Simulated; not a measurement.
**Molecular dynamics of GaH3Se (part 1 of 3)**

- system: GaH3Se
- method: UKS revPBE/def2-mTZVP

It belongs to a series of runs on one base structure; here: dynamics from the highest image of the converged band.

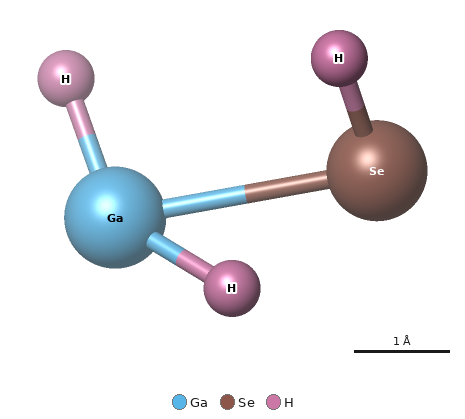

**Figure 1.** The starting structure (ball-and-stick view, seen at a tilt). Sticks mark near contacts.

## The input
```yaml
crystal:
  periodic: [false, false, false]
  atoms:
    - { symbol: Ga, position_ang: [-0.833139, -1.075624, 0.005924] }
    - { symbol: Se, position_ang: [0.164511, 1.545709, -0.286552] }
    - { symbol: H, position_ang: [-0.195434, -1.482508, 1.422309] }
    - { symbol: H, position_ang: [-0.589966, -0.051991, -1.261736] }
    - { symbol: H, position_ang: [1.503927, 0.990814, 0.078656] }
magnetization:
  spin_polarized: true
basis:
  gaussian: { orbitals: def2-mTZVP }
hamiltonian:
  xc: revpbe
md:
  timestep: 0.5
  n_steps: 200
  ensemble: nve
  temperature: 100.0
  initial_velocities: maxwell_boltzmann
  seed: 6404
```

Hardware: 2 threads of Arm Neoverse V2, 24 GiB of memory available, shared host.

Command:
```bash
dft run input.yaml --threads 2 --pin off --max-ram 3072MiB --backend cpu --events-out ev --progress --plain --runs-dir out
```

## What the program printed
```
Engine: dft, aarch64-unknown-linux-gnu
Functional definition: revPBE
  parameter kappa = 1.245
  parameter beta = 0.06672455060314922
  exchange = pbe_x(kappa = kappa, mu = beta*pi^2/3)
  correlation = pbe_c(beta = beta)
877 factors; their error is unknown
mean field evaluation 1: about -117763.0608 eV, gradient 2.6e1 eV
mean field evaluation 2: about -117725.8194 eV, gradient 7.2e1 eV
mean field evaluation 4: about -117765.2438 eV, gradient 7.4e0 eV
mean field evaluation 8: about -117765.6856 eV, gradient 2.0e-1 eV
mean field evaluation 16: about -117765.6433 eV, gradient 1.9e-4 eV
mean field -117765.64332346 eV, -4327.8075677172 hartree, gradient 3.2e-5 eV, S^2 0.000000; 1 other end points of the search recorded, 0 dependent functions left out
the calculation of the forces begins
reference -117765.64336590 eV, -4327.8075692767 hartree; 34, 34 occupied and 47, 47 virtual orbitals, 877 factors
md step     0: t =     0.00 fs  T =   100.0 K  F+E_penalty+E_count = -117765.64332346 eV  E_kin = 0.038778 eV  conserved = -117765.60454546 eV  (38 SCF iters)
these checks for a lower state are left out or cut short: starts, cluster_reference, orbital_swaps, neighbouring_geometries, increment
877 factors; their error is unknown
mean field -117765.64312348 eV, -4327.8075603680 hartree, gradient 2.2e-5 eV, S^2 0.000000; 0 other end points of the search recorded, 0 dependent functions left out
the calculation of the forces begins
reference -117765.64316589 eV, -4327.8075619264 hartree; 34, 34 occupied and 47, 47 virtual orbitals, 877 factors
md step     1: t =     0.50 fs  T =    99.5 K  F+E_penalty+E_count = -117765.64312348 eV  E_kin = 0.038578 eV  conserved = -117765.60454510 eV  (27 SCF iters)
[... from here on the SCF iterations and repeated set-up lines of each step are left out, up to the last step ...]
md step     2: t =     1.00 fs  T =    98.0 K  F+E_penalty+E_count = -117765.64253181 eV  E_kin = 0.037989 eV  conserved = -117765.60454259 eV  (27 SCF iters)
md step     3: t =     1.50 fs  T =    95.6 K  F+E_penalty+E_count = -117765.64159096 eV  E_kin = 0.037053 eV  conserved = -117765.60453805 eV  (28 SCF iters)
md step     4: t =     2.00 fs  T =    92.4 K  F+E_penalty+E_count = -117765.64037564 eV  E_kin = 0.035844 eV  conserved = -117765.60453194 eV  (27 SCF iters)
md step     5: t =     2.50 fs  T =    88.9 K  F+E_penalty+E_count = -117765.63898678 eV  E_kin = 0.034462 eV  conserved = -117765.60452452 eV  (28 SCF iters)
md step     6: t =     3.00 fs  T =    85.2 K  F+E_penalty+E_count = -117765.63754372 eV  E_kin = 0.033027 eV  conserved = -117765.60451666 eV  (26 SCF iters)
md step     7: t =     3.50 fs  T =    81.7 K  F+E_penalty+E_count = -117765.63617231 eV  E_kin = 0.031663 eV  conserved = -117765.60450912 eV  (28 SCF iters)
md step     8: t =     4.00 fs  T =    78.6 K  F+E_penalty+E_count = -117765.63499243 eV  E_kin = 0.030490 eV  conserved = -117765.60450273 eV  (28 SCF iters)
md step     9: t =     4.50 fs  T =    76.4 K  F+E_penalty+E_count = -117765.63410531 eV  E_kin = 0.029607 eV  conserved = -117765.60449823 eV  (28 SCF iters)
md step    10: t =     5.00 fs  T =    75.0 K  F+E_penalty+E_count = -117765.63358238 eV  E_kin = 0.029086 eV  conserved = -117765.60449606 eV  (28 SCF iters)
md step    11: t =     5.50 fs  T =    74.7 K  F+E_penalty+E_count = -117765.63345767 eV  E_kin = 0.028961 eV  conserved = -117765.60449648 eV  (27 SCF iters)
md step    12: t =     6.00 fs  T =    75.4 K  F+E_penalty+E_count = -117765.63372433 eV  E_kin = 0.029225 eV  conserved = -117765.60449938 eV  (27 SCF iters)
md step    13: t =     6.50 fs  T =    76.9 K  F+E_penalty+E_count = -117765.63433607 eV  E_kin = 0.029832 eV  conserved = -117765.60450428 eV  (28 SCF iters)
md step    14: t =     7.00 fs  T =    79.2 K  F+E_penalty+E_count = -117765.63521391 eV  E_kin = 0.030703 eV  conserved = -117765.60451069 eV  (28 SCF iters)
md step    15: t =     7.50 fs  T =    81.8 K  F+E_penalty+E_count = -117765.63625607 eV  E_kin = 0.031738 eV  conserved = -117765.60451771 eV  (27 SCF iters)
md step    16: t =     8.00 fs  T =    84.7 K  F+E_penalty+E_count = -117765.63735122 eV  E_kin = 0.032827 eV  conserved = -117765.60452445 eV  (27 SCF iters)
md step    17: t =     8.50 fs  T =    87.3 K  F+E_penalty+E_count = -117765.63839244 eV  E_kin = 0.033862 eV  conserved = -117765.60453014 eV  (27 SCF iters)
md step    18: t =     9.00 fs  T =    89.6 K  F+E_penalty+E_count = -117765.63929001 eV  E_kin = 0.034756 eV  conserved = -117765.60453401 eV  (28 SCF iters)
md step    19: t =     9.50 fs  T =    91.4 K  F+E_penalty+E_count = -117765.63998247 eV  E_kin = 0.035447 eV  conserved = -117765.60453563 eV  (27 SCF iters)
md step    20: t =    10.00 fs  T =    92.6 K  F+E_penalty+E_count = -117765.64044396 eV  E_kin = 0.035909 eV  conserved = -117765.60453482 eV  (28 SCF iters)
md step    21: t =    10.50 fs  T =    93.2 K  F+E_penalty+E_count = -117765.64068744 eV  E_kin = 0.036156 eV  conserved = -117765.60453142 eV  (28 SCF iters)
md step    22: t =    11.00 fs  T =    93.5 K  F+E_penalty+E_count = -117765.64076518 eV  E_kin = 0.036239 eV  conserved = -117765.60452596 eV  (28 SCF iters)
md step    23: t =    11.50 fs  T =    93.5 K  F+E_penalty+E_count = -117765.64076408 eV  E_kin = 0.036245 eV  conserved = -117765.60451869 eV  (27 SCF iters)
md step    24: t =    12.00 fs  T =    93.6 K  F+E_penalty+E_count = -117765.64079998 eV  E_kin = 0.036290 eV  conserved = -117765.60451019 eV  (27 SCF iters)
md step    25: t =    12.50 fs  T =    94.1 K  F+E_penalty+E_count = -117765.64100916 eV  E_kin = 0.036508 eV  conserved = -117765.60450100 eV  (28 SCF iters)
md step    26: t =    13.00 fs  T =    95.5 K  F+E_penalty+E_count = -117765.64153946 eV  E_kin = 0.037048 eV  conserved = -117765.60449167 eV  (27 SCF iters)
md step    27: t =    13.50 fs  T =    98.1 K  F+E_penalty+E_count = -117765.64254119 eV  E_kin = 0.038058 eV  conserved = -117765.60448273 eV  (41 SCF iters)
md step    28: t =    14.00 fs  T =   102.3 K  F+E_penalty+E_count = -117765.64415865 eV  E_kin = 0.039684 eV  conserved = -117765.60447468 eV  (28 SCF iters)
md step    29: t =    14.50 fs  T =   108.5 K  F+E_penalty+E_count = -117765.64652277 eV  E_kin = 0.042055 eV  conserved = -117765.60446778 eV  (27 SCF iters)
md step    30: t =    15.00 fs  T =   116.8 K  F+E_penalty+E_count = -117765.64974563 eV  E_kin = 0.045283 eV  conserved = -117765.60446234 eV  (28 SCF iters)
md step    31: t =    15.50 fs  T =   127.5 K  F+E_penalty+E_count = -117765.65391649 eV  E_kin = 0.049458 eV  conserved = -117765.60445846 eV  (27 SCF iters)
md step    32: t =    16.00 fs  T =   140.9 K  F+E_penalty+E_count = -117765.65910023 eV  E_kin = 0.054644 eV  conserved = -117765.60445610 eV  (27 SCF iters)
md step    33: t =    16.50 fs  T =   157.0 K  F+E_penalty+E_count = -117765.66533811 eV  E_kin = 0.060883 eV  conserved = -117765.60445504 eV  (34 SCF iters)
md step    34: t =    17.00 fs  T =   175.9 K  F+E_penalty+E_count = -117765.67265124 eV  E_kin = 0.068196 eV  conserved = -117765.60445496 eV  (33 SCF iters)
md step    35: t =    17.50 fs  T =   197.5 K  F+E_penalty+E_count = -117765.68104661 eV  E_kin = 0.076591 eV  conserved = -117765.60445527 eV  (34 SCF iters)
md step    36: t =    18.00 fs  T =   222.0 K  F+E_penalty+E_count = -117765.69052624 eV  E_kin = 0.086071 eV  conserved = -117765.60445527 eV  (34 SCF iters)
md step    37: t =    18.50 fs  T =   249.2 K  F+E_penalty+E_count = -117765.70109864 eV  E_kin = 0.096645 eV  conserved = -117765.60445394 eV  (33 SCF iters)
md step    38: t =    19.00 fs  T =   279.4 K  F+E_penalty+E_count = -117765.71279322 eV  E_kin = 0.108343 eV  conserved = -117765.60445051 eV  (34 SCF iters)
md step    39: t =    19.50 fs  T =   312.6 K  F+E_penalty+E_count = -117765.72567517 eV  E_kin = 0.121231 eV  conserved = -117765.60444410 eV  (34 SCF iters)
md step    40: t =    20.00 fs  T =   349.2 K  F+E_penalty+E_count = -117765.73986021 eV  E_kin = 0.135427 eV  conserved = -117765.60443353 eV  (35 SCF iters)
md step    41: t =    20.50 fs  T =   389.7 K  F+E_penalty+E_count = -117765.75552860 eV  E_kin = 0.151110 eV  conserved = -117765.60441839 eV  (34 SCF iters)
md step    42: t =    21.00 fs  T =   434.6 K  F+E_penalty+E_count = -117765.77293265 eV  E_kin = 0.168534 eV  conserved = -117765.60439861 eV  (34 SCF iters)
md step    43: t =    21.50 fs  T =   484.9 K  F+E_penalty+E_count = -117765.79239759 eV  E_kin = 0.188023 eV  conserved = -117765.60437484 eV  (35 SCF iters)
md step    44: t =    22.00 fs  T =   541.4 K  F+E_penalty+E_count = -117765.81431166 eV  E_kin = 0.209963 eV  conserved = -117765.60434854 eV  (35 SCF iters)
md step    45: t =    22.50 fs  T =   605.5 K  F+E_penalty+E_count = -117765.83910400 eV  E_kin = 0.234782 eV  conserved = -117765.60432208 eV  (34 SCF iters)
md step    46: t =    23.00 fs  T =   678.0 K  F+E_penalty+E_count = -117765.86721004 eV  E_kin = 0.262911 eV  conserved = -117765.60429857 eV  (33 SCF iters)
md step    47: t =    23.50 fs  T =   760.1 K  F+E_penalty+E_count = -117765.89902703 eV  E_kin = 0.294746 eV  conserved = -117765.60428136 eV  (33 SCF iters)
md step    48: t =    24.00 fs  T =   852.5 K  F+E_penalty+E_count = -117765.93486546 eV  E_kin = 0.330592 eV  conserved = -117765.60427381 eV  (32 SCF iters)
md step    49: t =    24.50 fs  T =   955.8 K  F+E_penalty+E_count = -117765.97490291 eV  E_kin = 0.370624 eV  conserved = -117765.60427862 eV  (33 SCF iters)
md step    50: t =    25.00 fs  T =  1069.8 K  F+E_penalty+E_count = -117766.01914843 eV  E_kin = 0.414851 eV  conserved = -117765.60429739 eV  (33 SCF iters)
md step    51: t =    25.50 fs  T =  1194.2 K  F+E_penalty+E_count = -117766.06742292 eV  E_kin = 0.463092 eV  conserved = -117765.60433056 eV  (32 SCF iters)
md step    52: t =    26.00 fs  T =  1328.0 K  F+E_penalty+E_count = -117766.11935770 eV  E_kin = 0.514980 eV  conserved = -117765.60437725 eV  (33 SCF iters)
md step    53: t =    26.50 fs  T =  1469.8 K  F+E_penalty+E_count = -117766.17441083 eV  E_kin = 0.569975 eV  conserved = -117765.60443596 eV  (56 SCF iters)
md step    54: t =    27.00 fs  T =  1617.9 K  F+E_penalty+E_count = -117766.23189674 eV  E_kin = 0.627393 eV  conserved = -117765.60450366 eV  (33 SCF iters)
md step    55: t =    27.50 fs  T =  1770.2 K  F+E_penalty+E_count = -117766.29102926 eV  E_kin = 0.686452 eV  conserved = -117765.60457743 eV  (32 SCF iters)
md step    56: t =    28.00 fs  T =  1924.6 K  F+E_penalty+E_count = -117766.35096357 eV  E_kin = 0.746309 eV  conserved = -117765.60465490 eV  (32 SCF iters)
md step    57: t =    28.50 fs  T =  2078.7 K  F+E_penalty+E_count = -117766.41083051 eV  E_kin = 0.806097 eV  conserved = -117765.60473336 eV  (33 SCF iters)
md step    58: t =    29.00 fs  T =  2230.5 K  F+E_penalty+E_count = -117766.46977155 eV  E_kin = 0.864962 eV  conserved = -117765.60480964 eV  (32 SCF iters)
md step    59: t =    29.50 fs  T =  2377.9 K  F+E_penalty+E_count = -117766.52697460 eV  E_kin = 0.922093 eV  conserved = -117765.60488166 eV  (32 SCF iters)
md step    60: t =    30.00 fs  T =  2518.8 K  F+E_penalty+E_count = -117766.58169640 eV  E_kin = 0.976748 eV  conserved = -117765.60494812 eV  (32 SCF iters)
md step    61: t =    30.50 fs  T =  2651.7 K  F+E_penalty+E_count = -117766.63327732 eV  E_kin = 1.028271 eV  conserved = -117765.60500678 eV  (31 SCF iters)
md step    62: t =    31.00 fs  T =  2775.0 K  F+E_penalty+E_count = -117766.68116268 eV  E_kin = 1.076107 eV  conserved = -117765.60505608 eV  (31 SCF iters)
md step    63: t =    31.50 fs  T =  2887.8 K  F+E_penalty+E_count = -117766.72491595 eV  E_kin = 1.119820 eV  conserved = -117765.60509637 eV  (31 SCF iters)
md step    64: t =    32.00 fs  T =  2989.0 K  F+E_penalty+E_count = -117766.76421468 eV  E_kin = 1.159087 eV  conserved = -117765.60512766 eV  (31 SCF iters)
md step    65: t =    32.50 fs  T =  3078.3 K  F+E_penalty+E_count = -117766.79884627 eV  E_kin = 1.193696 eV  conserved = -117765.60514984 eV  (31 SCF iters)
md step    66: t =    33.00 fs  T =  3155.2 K  F+E_penalty+E_count = -117766.82870292 eV  E_kin = 1.223539 eV  conserved = -117765.60516411 eV  (31 SCF iters)
md step    67: t =    33.50 fs  T =  3219.8 K  F+E_penalty+E_count = -117766.85376370 eV  E_kin = 1.248591 eV  conserved = -117765.60517268 eV  (32 SCF iters)
md step    68: t =    34.00 fs  T =  3272.2 K  F+E_penalty+E_count = -117766.87406956 eV  E_kin = 1.268893 eV  conserved = -117765.60517644 eV  (31 SCF iters)
md step    69: t =    34.50 fs  T =  3312.5 K  F+E_penalty+E_count = -117766.88970657 eV  E_kin = 1.284530 eV  conserved = -117765.60517673 eV  (31 SCF iters)
md step    70: t =    35.00 fs  T =  3341.1 K  F+E_penalty+E_count = -117766.90078673 eV  E_kin = 1.295612 eV  conserved = -117765.60517517 eV  (31 SCF iters)
md step    71: t =    35.50 fs  T =  3358.2 K  F+E_penalty+E_count = -117766.90742690 eV  E_kin = 1.302254 eV  conserved = -117765.60517294 eV  (32 SCF iters)
md step    72: t =    36.00 fs  T =  3364.2 K  F+E_penalty+E_count = -117766.90973378 eV  E_kin = 1.304563 eV  conserved = -117765.60517054 eV  (32 SCF iters)
md step    73: t =    36.50 fs  T =  3359.2 K  F+E_penalty+E_count = -117766.90779665 eV  E_kin = 1.302628 eV  conserved = -117765.60516838 eV  (31 SCF iters)
md step    74: t =    37.00 fs  T =  3343.4 K  F+E_penalty+E_count = -117766.90168104 eV  E_kin = 1.296514 eV  conserved = -117765.60516734 eV  (31 SCF iters)
md step    75: t =    37.50 fs  T =  3317.0 K  F+E_penalty+E_count = -117766.89142211 eV  E_kin = 1.286255 eV  conserved = -117765.60516719 eV  (32 SCF iters)
md step    76: t =    38.00 fs  T =  3279.9 K  F+E_penalty+E_count = -117766.87702797 eV  E_kin = 1.271861 eV  conserved = -117765.60516731 eV  (32 SCF iters)
md step    77: t =    38.50 fs  T =  3232.0 K  F+E_penalty+E_count = -117766.85848955 eV  E_kin = 1.253322 eV  conserved = -117765.60516741 eV  (32 SCF iters)
md step    78: t =    39.00 fs  T =  3173.5 K  F+E_penalty+E_count = -117766.83579104 eV  E_kin = 1.230624 eV  conserved = -117765.60516675 eV  (33 SCF iters)
md step    79: t =    39.50 fs  T =  3104.2 K  F+E_penalty+E_count = -117766.80892494 eV  E_kin = 1.203761 eV  conserved = -117765.60516350 eV  (33 SCF iters)
md step    80: t =    40.00 fs  T =  3024.3 K  F+E_penalty+E_count = -117766.77791644 eV  E_kin = 1.172760 eV  conserved = -117765.60515623 eV  (31 SCF iters)
md step    81: t =    40.50 fs  T =  2933.9 K  F+E_penalty+E_count = -117766.74285040 eV  E_kin = 1.137707 eV  conserved = -117765.60514297 eV  (32 SCF iters)
md step    82: t =    41.00 fs  T =  2833.5 K  F+E_penalty+E_count = -117766.70390297 eV  E_kin = 1.098781 eV  conserved = -117765.60512160 eV  (32 SCF iters)
md step    83: t =    41.50 fs  T =  2723.9 K  F+E_penalty+E_count = -117766.66137584 eV  E_kin = 1.056286 eV  conserved = -117765.60508985 eV  (33 SCF iters)
md step    84: t =    42.00 fs  T =  2606.3 K  F+E_penalty+E_count = -117766.61573136 eV  E_kin = 1.010686 eV  conserved = -117765.60504562 eV  (32 SCF iters)
md step    85: t =    42.50 fs  T =  2482.4 K  F+E_penalty+E_count = -117766.56762514 eV  E_kin = 0.962638 eV  conserved = -117765.60498720 eV  (31 SCF iters)
md step    86: t =    43.00 fs  T =  2354.5 K  F+E_penalty+E_count = -117766.51793181 eV  E_kin = 0.913018 eV  conserved = -117765.60491371 eV  (32 SCF iters)
md step    87: t =    43.50 fs  T =  2225.3 K  F+E_penalty+E_count = -117766.46775794 eV  E_kin = 0.862933 eV  conserved = -117765.60482543 eV  (32 SCF iters)
md step    88: t =    44.00 fs  T =  2098.4 K  F+E_penalty+E_count = -117766.41843704 eV  E_kin = 0.813713 eV  conserved = -117765.60472424 eV  (33 SCF iters)
md step    89: t =    44.50 fs  T =  1977.6 K  F+E_penalty+E_count = -117766.37150177 eV  E_kin = 0.766889 eV  conserved = -117765.60461312 eV  (30 SCF iters)
md step    90: t =    45.00 fs  T =  1867.4 K  F+E_penalty+E_count = -117766.32863363 eV  E_kin = 0.724137 eV  conserved = -117765.60449710 eV  (33 SCF iters)
md step    91: t =    45.50 fs  T =  1772.2 K  F+E_penalty+E_count = -117766.29158729 eV  E_kin = 0.687205 eV  conserved = -117765.60438241 eV  (33 SCF iters)
md step    92: t =    46.00 fs  T =  1696.4 K  F+E_penalty+E_count = -117766.26209507 eV  E_kin = 0.657819 eV  conserved = -117765.60427628 eV  (33 SCF iters)
md step    93: t =    46.50 fs  T =  1644.2 K  F+E_penalty+E_count = -117766.24175652 eV  E_kin = 0.637570 eV  conserved = -117765.60418623 eV  (33 SCF iters)
md step    94: t =    47.00 fs  T =  1619.0 K  F+E_penalty+E_count = -117766.23192359 eV  E_kin = 0.627804 eV  conserved = -117765.60411930 eV  (32 SCF iters)
md step    95: t =    47.50 fs  T =  1623.4 K  F+E_penalty+E_count = -117766.23359308 eV  E_kin = 0.629512 eV  conserved = -117765.60408137 eV  (32 SCF iters)
md step    96: t =    48.00 fs  T =  1658.8 K  F+E_penalty+E_count = -117766.24731753 eV  E_kin = 0.643241 eV  conserved = -117765.60407612 eV  (32 SCF iters)
md step    97: t =    48.50 fs  T =  1725.3 K  F+E_penalty+E_count = -117766.27314551 eV  E_kin = 0.669040 eV  conserved = -117765.60410521 eV  (31 SCF iters)
md step    98: t =    49.00 fs  T =  1821.7 K  F+E_penalty+E_count = -117766.31059600 eV  E_kin = 0.706428 eV  conserved = -117765.60416792 eV  (31 SCF iters)
md step    99: t =    49.50 fs  T =  1945.5 K  F+E_penalty+E_count = -117766.35867030 eV  E_kin = 0.754409 eV  conserved = -117765.60426081 eV  (31 SCF iters)
md step   100: t =    50.00 fs  T =  2092.7 K  F+E_penalty+E_count = -117766.41590228 eV  E_kin = 0.811524 eV  conserved = -117765.60437864 eV  (31 SCF iters)
md step   101: t =    50.50 fs  T =  2258.8 K  F+E_penalty+E_count = -117766.48044092 eV  E_kin = 0.875927 eV  conserved = -117765.60451437 eV  (32 SCF iters)
md step   102: t =    51.00 fs  T =  2438.2 K  F+E_penalty+E_count = -117766.55015927 eV  E_kin = 0.945499 eV  conserved = -117765.60466001 eV  (32 SCF iters)
md step   103: t =    51.50 fs  T =  2625.1 K  F+E_penalty+E_count = -117766.62277930 eV  E_kin = 1.017972 eV  conserved = -117765.60480723 eV  (31 SCF iters)
md step   104: t =    52.00 fs  T =  2813.6 K  F+E_penalty+E_count = -117766.69600211 eV  E_kin = 1.091054 eV  conserved = -117765.60494813 eV  (31 SCF iters)
md step   105: t =    52.50 fs  T =  2998.0 K  F+E_penalty+E_count = -117766.76763227 eV  E_kin = 1.162557 eV  conserved = -117765.60507563 eV  (32 SCF iters)
md step   106: t =    53.00 fs  T =  3173.2 K  F+E_penalty+E_count = -117766.83568811 eV  E_kin = 1.230504 eV  conserved = -117765.60518443 eV  (31 SCF iters)
md step   107: t =    53.50 fs  T =  3334.9 K  F+E_penalty+E_count = -117766.89848862 eV  E_kin = 1.293218 eV  conserved = -117765.60527082 eV  (31 SCF iters)
md step   108: t =    54.00 fs  T =  3479.8 K  F+E_penalty+E_count = -117766.95471303 eV  E_kin = 1.349380 eV  conserved = -117765.60533280 eV  (30 SCF iters)
```

The revPBE/def2-mTZVP dynamics run behind this (5 atoms in its input) took 4.4 min of wall time on 2 threads of Arm Neoverse V2. The machine was shared, and the program was a development build.
